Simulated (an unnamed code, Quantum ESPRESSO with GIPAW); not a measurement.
# Telling kinds of oxygen apart in ZnSi₉O₁₉ glass

The model of silicate glass has 29 atoms (ZnSi₉O₁₉). It was melted and quenched by classical molecular dynamics and then relaxed with PBE. Each point is one O atom, with its shielding from a GIPAW calculation (PBE, Quantum ESPRESSO), turned into a shift against liquid water by a line through measured crystals, and its coupling from the field gradient by the unnamed code.

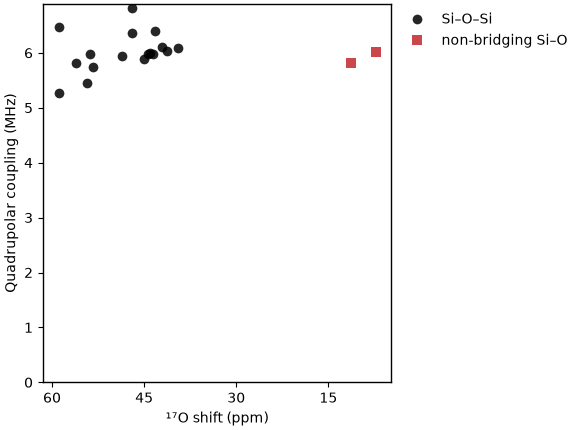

Oxygens in Si–O–Si bridges average 48.3 ppm and oxygens bound to one Si and not bridging 9.3 ppm. The two don't overlap on this axis. Computed so, ¹⁷O couplings come out about 10 to 20 % above those measured in silica. Real glasses cool far more slowly; the model shows how kinds of atom differ, and its counts of them shouldn't be taken over.

Wall times in the study that this comes from, which may hold more runs than are used here (PBE, ZnSi9O19, 29 atoms, k-mesh 2×2×2), on shared hosts:

| program | run | cutoff | hardware | wall time |
| --- | --- | --- | --- | --- |
| unnamed code | cell relaxation | 420 eV | 4 threads of Arm Neoverse V2 | 78 s |
| unnamed code | SCF and fields at the nuclei | 420 eV | 4 threads of Arm Neoverse V2 | 11 s |

Each time is that of one step. Some steps read the files of earlier runs, which need not all be listed here.

[This study's Quantum ESPRESSO runs used a patched development version (8.0dev).]
